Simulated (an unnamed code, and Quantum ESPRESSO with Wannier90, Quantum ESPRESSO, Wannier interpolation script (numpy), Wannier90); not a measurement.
## free-standing triangular W monolayer, spacing 2.74 A in the unnamed code and in Quantum ESPRESSO with Wannier90

Aim: run one cell of free-standing triangular W monolayer, spacing 2.74 A through two programs and see how far the Hall conductivities agree.

Method: PBE, plane waves, spinors with spin–orbit coupling; Wannier interpolation, in the unnamed code, and Quantum ESPRESSO with Wannier90.

## 1. Starting point

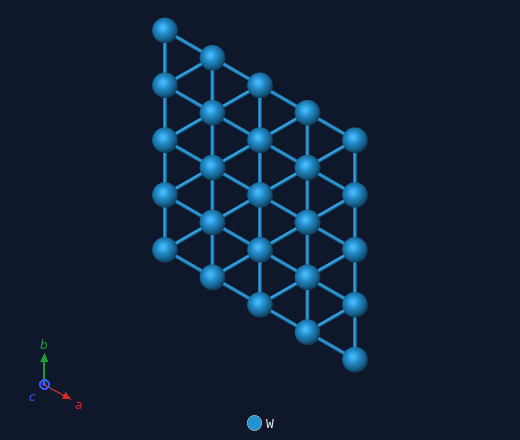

The starting structure, seen from above (tungsten blue). 4×4×1 cells are drawn. Some periodic images of atoms are drawn too.

The cell holds 1 atom: 1 W. Cell: a = 2.740 Å, b = 2.740 Å, c = 14.000 Å, α = 90.0°, β = 90.0°, γ = 120.0°. model lattice. Vacuum lies along c.

 

## 2. The state with spin–orbit coupling, the unnamed code

Without spin–orbit coupling the anomalous Hall conductivity of a collinear magnet vanishes, so the run uses two-component states. It also sets the energy scale for the windows of the Wannier step. With the coupling on, the direction of the moments lowers the symmetry and decides which components may be finite. A path through the zone is solved too, as a test for the model.

Starting order: parallel moments, majority spin along (0.00, 0.00, 1.00).

File input.yaml:

```yaml
crystal:
  lattice:
    - [2.74, 0.0, 0.0]
    - [-1.37, 2.37291, 0.0]
    - [0.0, 0.0, 14.0]
  atoms:
    - { symbol: W, position: [0.0, 0.0, 0.5], spin: 1.0, spin_axis: [0.0, 0.0, 1.0] }
kpoints:
  mp_grid: { grid: [9, 9, 1] }
  band_path:
    path:
      - [0.0, 0.0, 0.0]
      - [0.4999999689, 4.15e-08, 0.0]
      - [0.3333333126, 0.3333333955, 0.0]
      - [0.0, 0.0, 0.0]
    npoints: 15
scf:
  occupations: { method: fermi_dirac, width: 0.05 }
  n_extra_bands: 14
  max_iter: 120
hamiltonian:
  xc: pbe
  pseudopotentials: { kind: nc_fr }
magnetization:
  noncollinear: true
  spin_orbit: true
basis:
  ecutwfc: 810.0
output:
  write_bands: true
  eigenvalues: true
checkpoint:
  write: ck
```

Started as:

```
$ dft run input.yaml --threads 2 --pin off --max-ram 6144MiB --backend cpu --events-out ev --progress --plain --runs-dir out
```

Numbers of over 12 decimals in the logs are rounded to 6 here.

The log of the run:

```text
Warning: basis.ecutwfc = 810 eV is below the records' recommended 1006.821291 eV, and the density's cutoff is lower with it unless basis.ecutrho_ratio is high enough to keep the records' density cutoff: compare with a run at a higher cutoff
scf.n_extra_bands = 14 over 14 filled bands (N_el = 14.0): the run solves 28 bands
Engine: dft, aarch64-unknown-linux-gnu
Pseudopotentials: kind: nc_fr
[...]
k-point 0: bands = [... 10 lower, -1.9725, -1.9724, -0.7681, -0.7681, -0.0878, -0.0877, 0.0295, 0.0295, ... 10 higher]
  k-point 1: bands = [... 10 lower, -1.7447, -1.7445, -0.9873, -0.9873, -0.3731, -0.3730, 0.1779, 0.1779, ... 10 higher]
  k-point 2: bands = [... 10 lower, -1.6868, -1.6868, -1.3738, -1.3737, -0.8753, -0.8752, 1.5051, 1.5051, ... 10 higher]
  k-point 11: bands = [... 10 lower, -1.4909, -1.4908, -1.4758, -1.4758, -1.0180, -1.0180, 1.0130, 1.0132, ... 10 higher]
[key lines of the parts left out:]
SCF converged after 22 iterations
Magnetization: |M| = 0.0001 μB,  M = (+0.0000, +0.0000, +0.0001) μB
Free energy (F): -2065.168940 eV
Fermi energy:    -0.403426 eV
```

Wall time 37 s (2 threads of Arm Neoverse V2, shared host); peak memory 0.67 GiB; 73 s of CPU time.

Numbers from this step:

```
Fermi energy  : -0.4034 eV
magnetization : 0 μB
```

The moments are lost.

The cutoff lies under the one recommended for these potentials, to save time; total energies need not be converged at it.

## 3. The Wannier set

Hall sums need up to millions of k-points, far too many to solve directly. Wannier functions carry the Hamiltonian from a coarse mesh to any point. States in the frozen window are kept exactly on the mesh, and the wide outer window gives the s and p orbitals states to project on.

Trial orbitals: W 6s, W 6p and W 5d (18 spinor functions). The windows are counted from the Fermi energy of the run before: outer to 38.0 eV above it, frozen to 3.0 eV.

input.yaml, the sections that differ from step 2:

```yaml
kpoints:
  mp_grid: { grid: [9, 9, 1] }
checkpoint:
  read: ck
  post_process_only: true
output:
  wannier:
    kmesh: [6, 6, 1]
    projections:
      - { species: W, l: s, shell: 6 }
      - { species: W, l: p, shell: 6 }
      - { species: W, l: d, shell: 5 }
    seedname: w
    disentanglement: { window: [-7.21, 37.6], frozen_window: [-7.21, 2.6] }
# crystal, scf, hamiltonian, magnetization, basis: as in step 2
```

The log of the run:

```text
[...]
W: the file doesn't list 6p, so it is added from the neutral free atom
[...]
Crystal: 1 atoms, lattice volume = 91.025 Å³
Basis set: ecut = 810 eV, 4757 PW (Γ)
Bands: 28, of which v1, the nominal top of the filled ones, is band 14 counted from 1 (13 counted from 0)
Symmetry: 12 space group operations + 12 with time reversal
[...]
k-points: 12 of 81 (time reversal used)
[...]
--- Band table (eV; the first three rows and the last of 12) ---
  k-point 0: bands = [... 10 lower, -1.9725, -1.9724, -0.7681, -0.7681, -0.0878, -0.0877, 0.0295, 0.0295, ... 10 higher]
  k-point 1: bands = [... 10 lower, -1.7447, -1.7445, -0.9873, -0.9873, -0.3731, -0.3730, 0.1779, 0.1779, ... 10 higher]
  k-point 2: bands = [... 10 lower, -1.6868, -1.6868, -1.3738, -1.3737, -0.8753, -0.8752, 1.5051, 1.5051, ... 10 higher]
  k-point 11: bands = [... 10 lower, -1.4909, -1.4908, -1.4758, -1.4758, -1.0180, -1.0180, 1.0130, 1.0132, ... 10 higher]
[key lines of the parts left out:]
Magnetization: |M| = 0.0001 μB,  M = (+0.0000, +0.0000, +0.0001) μB
Free energy (F): -2065.168940 eV
Fermi energy:    -0.403426 eV
```

It took 1.9 min on 2 threads; peak memory 1.1 GiB.

The run warns that some states missed the solver's threshold; the test on the path below shows whether that reached the model.

The run wrote the overlaps, projections and energies for the next step.

## 4. Sums over the zone

Now the model is summed over the zone. Several meshes show the convergence; the finer ones use the symmetry of the state to skip equivalent points.

A script picks the subspace from the projections, lowers the spread by a short descent, and takes spin and orbital operators from the orthonormalised projections. Pairs of states closer than 0.02 eV are damped in the spin and orbital sums (the key broadening serves the optics alone). Meshes are rounded to multiples of the Wannier mesh, and the results are averaged over the point group, which imposes its zeros and equalities. The tops of the windows are set anew from the energies on the Wannier mesh. The key l_leaves_out drops the listed p shells from the orbital operator. The cell holds 14.0 Å along the normal, vacuum included. Logs give S/cm of that cell; tables and results give the sheet's conductance, and components with a current or field along the normal have no meaning. The axis is that of the majority spin, which the programs print as a positive magnetization.

File berry.in:

```
seed = w
model = projections
fermi_energy = -0.40343
temperature = 300
threads = 2
electrons = 6
meshes = 66 66 1  150 150 1  222 222 1
reduce_mesh = true
outer_window = -7.21 37.36
frozen_window = -7.21 2.60
subspace_iterations = 15
spread_steps = 150
start = atomic
l_leaves_out = 2  # p shells of the metals
broadening = 0.05
bands_file = bands.tsv
path = 0 0 0  0.49999997 4.15e-08 0  0.33333331 0.3333334 0  0 0 0
check_window = 1.5
```

Started as:

```
$ python berry.py berry.in
```

The log of the run:

```text
Wannier interpolation of Berry-phase quantities

 bands 122, functions 18, k-points 36 (6 6 1), neighbours 8
 states in the outer window: 92 to 112; frozen: 10 to 10
 subspace: Omega_I = 18.1875 A^2 after 15 iterations; least singular value of the projections 4.50e-02; spread descent 150 steps; share on the trial orbitals 0.9366
 total spread 22.6258 A^2
   n      centre (A)                     spread (A^2)
   1    0.0137   -0.0379    7.0004     1.1832
   2   -0.0168   -0.0778    7.0002     1.2022
   3   -0.2406    0.4779    6.3065     1.3080
   4    0.3132   -0.4250    6.3030     1.3058
   5    0.5395   -0.0069    6.3657     1.3191
   6   -0.5295   -0.0975    7.6596     1.3154
[...]
sums are averaged over 48 operations of the point group (24 with time reversal)
 Fermi level of the model for 6 electrons at 300 K: -0.4163 eV (-13 meV from the typed one)

 bands on the path within 1.5 eV of the Fermi level: miss against the run's own, r.m.s. 6.9 meV, largest 26 meV (502 levels)
 model ready after 5 s

 anomalous Hall conductivity at the Fermi level (S/cm)
   mesh            T = 0: yz          zx          xy    |  T: yz          zx          xy       seconds   points summed
   66   66    1          0.0         0.0         0.0  |         0.0         0.0         0.0       1.1      4356
  150  150    1          0.0         0.0         0.0  |         0.0         0.0         0.0       0.6      2340
  222  222    1          0.0         0.0         0.0  |         0.0         0.0         0.0       1.2      4788
 mesh 66 66 1: spin Hall z:xy x:yz y:zx    -292.9      -2.6       7.0; orbital    1158.0    -342.0     366.1; Nernst   0.000   0.000   0.000
 mesh 150 150 1: spin Hall z:xy x:yz y:zx    -295.4      -3.1       8.0; orbital    1157.5    -342.2     367.1; Nernst   0.000   0.000   0.000
 mesh 222 222 1: spin Hall z:xy x:yz y:zx    -295.5      -3.1       7.9; orbital    1157.4    -342.3     367.2; Nernst   0.000   0.000   0.000
 largest part removed by the averaging on the shifted mesh 66 66 1 (noise of model and mesh): ahc 1, shc 2, ohc 3

 at the Fermi level, T = 300 K: states below 6.000, density of states 1.415 /eV a cell
[...]
plasma energies xx yy zz (eV):    5.436    5.436    0.000
[...]
spin Hall conductivity ((hbar/e) S/cm); rows current, columns field
   x         0.0        0.0        0.0
             0.0        0.0       -3.1
             0.0       -7.9        0.0
   y         0.0        0.0        3.1
             0.0        0.0        0.0
             7.9        0.0        0.0
   z         0.0     -295.5        0.0
           295.5        0.0        0.0
             0.0        0.0        0.0
 orbital (atom-centred) Hall conductivity ((hbar/e) S/cm); rows current, columns field
   x         0.0        0.0        0.0
             0.0        0.0     -342.3
             0.0     -367.2        0.0
   y         0.0        0.0      342.3
             0.0        0.0        0.0
           367.2        0.0        0.0
   z         0.0     1157.4        0.0
         -1157.4        0.0        0.0
             0.0        0.0        0.0
[...]
done after 8 s
```

Wall time 8 s (2 threads); peak memory 0.36 GiB; 11 s of CPU time.

The model follows the run's bands within 1.5 eV of the Fermi energy to 6.9 meV r.m.s. and 26 meV at worst, inside the 50 and 400 meV that were set as limits.

On the meshes from coarse to fine the spin Hall component z:xy at 300 K reads -1.058, -1.068 and -1.068 (hbar/e) e²/h. The last step changes it by under 1 %, so at the Fermi energy the sum has settled for this model.

T = 300 K, mesh [222, 222, 1]. Table of spin Hall conductivity, z:xy by shift of the Fermi energy, zero at the neutral filling:

```csv
shift of the Fermi energy (eV),"spin Hall conductivity, z:xy ((hbar/e) e²/h)"
-1.4,0.865
-1.2,0.769
-1.0,-2.74
-0.8,-0.807
-0.6,-1.16
-0.4,-1.46
-0.2,-1.29
0.0,-1.07
0.2,-0.851
0.4,-0.425
0.6,0.408
0.8,1.36
1.0,1.32
1.2,0.0860
1.4,-0.919
```

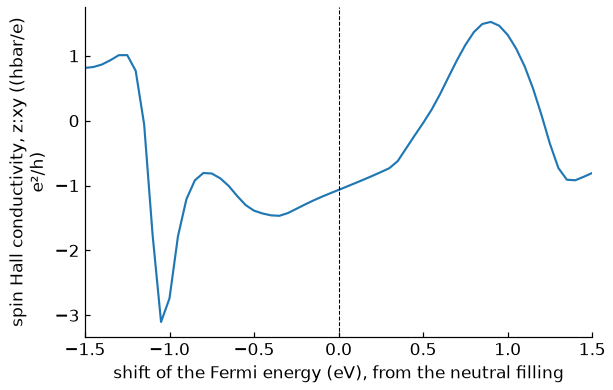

Spin Hall conductivity, z:xy, plotted against shift of the Fermi energy.

## 5. SCF on spinors, Quantum ESPRESSO

The second program starts from the same cell and the same pattern of moments (typed as fractions of the valence charge, somewhat larger).

Starting order: parallel moments, majority spin along (0.00, 0.00, 1.00).

File scf.in:

```
&control
  calculation = 'scf', prefix = 'w', outdir = './tmp', pseudo_dir = './pseudo'
/
&system
  ibrav = 0, nat = 1, ntyp = 1
  ecutwfc = 63
  occupations = 'smearing', smearing = 'fd', degauss = 0.003675
  nbnd = 29
  noncolin = .true., lspinorb = .true.
  starting_magnetization(1) = 0.107, angle1(1) = 0.0000, angle2(1) = 0.0000
/
&electrons
  conv_thr = 1e-09, mixing_beta = 0.7, mixing_mode = 'TF', electron_maxstep = 100
/
CELL_PARAMETERS angstrom
 2.74000000 0.00000000 0.00000000
 -1.37000000 2.37291000 0.00000000
 0.00000000 0.00000000 14.00000000
ATOMIC_SPECIES
 W 1.0 W.upf
ATOMIC_POSITIONS crystal
 W 0.00000000 0.00000000 0.50000000
K_POINTS automatic
 9 9 1 0 0 0
```

Started as:

```
$ OMP_NUM_THREADS=1 mpirun -n 2 pw.x -nk 2 -in scf.in > scf.out
```

The log of the run:

```text
[excerpt: banner, timings and solver notes left out]
Program PWSCF v.7.5 starts
     bravais-lattice index     =            0
     lattice parameter (alat)  =       5.1778  a.u.
     unit-cell volume          =     614.2660 (a.u.)^3
     number of atoms/cell      =            1
     number of atomic types    =            1
     number of electrons       =        14.00
     number of Kohn-Sham states=           29
[...]
Called by *egterg:
     Called by h_psi:
                                        0.00s GPU  (    1108 calls)
     General routines
     Parallel routines
=------------------------------------------------------------------------------=
   JOB DONE.
=------------------------------------------------------------------------------=
=------------------------------------------------------------------------------=
   JOB DONE.
=------------------------------------------------------------------------------=
[key lines of the parts left out:]
total magnetization       =     0.00    -0.00    -0.01 Bohr mag/cell
!    total energy              =    -151.78718958 Ry
the Fermi energy is    -0.4036 ev
convergence has been achieved in  37 iterations
```

This step gave:

```
Fermi energy           : -0.4036 eV
magnetization          : 0, 0, -0.01 μB
absolute magnetization : 0.01 μB
```

The moments are lost.

## 6. States on the Wannier mesh

This interface needs every point of a uniform mesh, without symmetry, and many empty states for the outer window.

File nscf.in:

```
&control
  calculation = 'nscf', prefix = 'w', outdir = './tmp', pseudo_dir = './pseudo', verbosity = 'low'
/
&system
  ibrav = 0, nat = 1, ntyp = 1
  ecutwfc = 63
  occupations = 'smearing', smearing = 'fd', degauss = 0.003675
  nbnd = 89
  noncolin = .true., lspinorb = .true.
  starting_magnetization(1) = 0.107, angle1(1) = 0.0000, angle2(1) = 0.0000
  nosym = .true., noinv = .true.
/
&electrons
  conv_thr = 1e-09, mixing_beta = 0.7, mixing_mode = 'TF', electron_maxstep = 100, diago_full_acc = .true.
/
CELL_PARAMETERS angstrom
 2.74000000 0.00000000 0.00000000
 -1.37000000 2.37291000 0.00000000
 0.00000000 0.00000000 14.00000000
ATOMIC_SPECIES
 W 1.0 W.upf
ATOMIC_POSITIONS crystal
 W 0.00000000 0.00000000 0.50000000
K_POINTS crystal
36
 0.0000000000 0.0000000000 0.0000000000 0.02777778
 0.0000000000 0.1666666667 0.0000000000 0.02777778
 0.0000000000 0.3333333333 0.0000000000 0.02777778
 ... (the rest of the uniform mesh)
```

Started as:

```
$ OMP_NUM_THREADS=1 mpirun -n 2 pw.x -nk 2 -in nscf.in > nscf.out
```

The log of the run:

```text
[excerpt: banner, timings and solver notes left out]
[banner, memory and clock lines left out]
     bravais-lattice index     =            0
     lattice parameter (alat)  =       5.1778  a.u.
     unit-cell volume          =     614.2660 (a.u.)^3
     number of atoms/cell      =            1
     number of atomic types    =            1
     number of electrons       =        14.00
     number of Kohn-Sham states=           89
     kinetic-energy cutoff     =      63.0000  Ry
     charge density cutoff     =     252.0000  Ry
[...]
22.0503  22.0529  22.8480  22.8503  23.0171  23.0193  23.5144  23.5163
    25.2802  25.2821  25.5267  25.5287  25.8839  25.8859  26.4038  26.4069
    27.8130  27.8158  28.5747  28.5774  29.4069  29.4095  29.9803  29.9848
    30.0130  30.0157  31.3820  31.3838  31.4159  31.4166  31.7796  31.7798
    32.3377
     the Fermi energy is    -0.3163 ev
     (compare with:    -0.4036 eV, computed in scf)
     XML data file, pseudopotentials, collected wavefunctions
                                        0.00s GPU  (    1849 calls)
                                        0.00s GPU  (    1849 calls)
```

## 7. The interface to Wannier90

Overlaps between neighbouring points give spreads and the position operator; the spin matrices serve the spin current.

File pw2wan.in:

```
&inputpp
  outdir = './tmp', prefix = 'w', seedname = 'w'
  write_mmn = .true., write_amn = .true., write_spn = .true., spn_formatted = .true.
/
```

Started as:

```
$ OMP_NUM_THREADS=1 mpirun -n 2 pw2wannier90.x -in pw2wan.in > pw2wannier90.out
```

The log of the run:

```text
[excerpt: banner, timings and solver notes left out]
[banner, memory and clock lines left out]
     Reading nscf_save data
     ./tmp/w.save/
     IMPORTANT: XC functional enforced from input :
     Exchange-correlation= PBE
                           (   1   4   3   4   0   0   0)
     Any further DFT definition will be discarded
     Please, verify this is what you really want
     Reading collected, re-writing distributed wavefunctions
      Spin CASE ( non-collinear )
  Wannier mode is: standalone
  -----------------
  *** Reading nnkp
  -----------------
[...]
0.000000    0.000000    2.554745  1  1  1    1.000000
[... cut ...]
  *** Compute  A projections
  Number of local k points =       36
  AMN calculated
  ---------------
  *** Compute  M
  ---------------
  Number of local k points =       36
  MMN calculated
  ------------------
  *** Compute  Spin
  ------------------
  Number of local k points =       36
  SPIN calculated
  *** Orbital terms are not computed
  *** SHC terms are not computed
  ----------------
  *** Write bands
  ----------------
  *** Plot info is not printed
  *** Parity info is not printed
  ------------
  *** Stop pp
  ------------
     Internal routines:
     Internal routines:
```

## 8. Wannier90

The subspace is chosen for smoothness across the zone with the frozen states kept; with no localisation steps the functions are the projections of the trial orbitals on that subspace.

File w.win:

```
num_wann = 18
num_bands = 81
exclude_bands = 1-8
dis_win_max = 30.81
dis_froz_max = 2.6
dis_num_iter = 100
dis_conv_tol = 1e-7
dis_mix_ratio = 0.8
num_iter = 0
conv_tol = 1e-6
conv_window = 4
num_print_cycles = 50
guiding_centres = true
spinors = true
spn_formatted = true
write_u_matrices = true
begin projections
f=0.000000,0.000000,0.500000:s;p;d
end projections
begin unit_cell_cart
ang
 2.74000000 0.00000000 0.00000000
 -1.37000000 2.37291000 0.00000000
 0.00000000 0.00000000 14.00000000
end unit_cell_cart
begin atoms_frac
W 0.00000000 0.00000000 0.50000000
end atoms_frac
mp_grid = 6 6 1
begin kpoints
 0.0000000000 0.0000000000 0.0000000000
 0.0000000000 0.1666666667 0.0000000000
 0.0000000000 0.3333333333 0.0000000000
 ... (the rest of the uniform mesh)
end kpoints
```

Started as:

```
$ OMP_NUM_THREADS=1 mpirun -n 2 wannier90.x w > wannier90.out
```

The log of the run:

```text
[excerpt: banners, tables of k-points and intermediate centres left out]
                                    SYSTEM
                                    ------
                              Lattice Vectors (Ang)
                    a_1     2.740000   0.000000   0.000000
                    a_2    -1.370000   2.372910   0.000000
                    a_3     0.000000   0.000000  14.000000
                   Unit Cell Volume:      91.02483  (Ang^3)
                        Reciprocal-Space Vectors (Ang^-1)
                    b_1     2.293133   1.323941  -0.000000
[...]
 All done: wannier90 exiting
```

Wannier90's subspace iteration was stopped at its cap, which is common practice; the check of the interpolation is the first test of the model.

Numbers from this step:

```
gauge-invariant spread : 19.68 Å²
diagonal spread        : 0.001026 Å²
off-diagonal spread    : 13.17 Å²
total spread           : 32.85 Å²
```

Interpolated by postw90 (geninterp) along a path through the zone, the model misses the run's bands near the Fermi energy by 12 meV r.m.s. (47 meV at most).

(Continued in part 2 of 2.)

[Logs and program files are shortened in this print: banners, set-up blocks, solver, clock and traceback lines can be left out without a mark of their own.]

[Logs are printed without paths, hosts, clocks, repeated set-up lines and the standing remarks that a program may print on its own settings, such as how far it seeks lower states.]

[Hosts, paths, dates, database ids (printed as entryN), source tags and the programs' standing remarks are cut or masked in the printed files.]

[Where a cell is said to come from a database of computed structures, the database is the Materials Project.]

[Lattice constants of own cells that a recipe calls measured were typed without a cited source.]
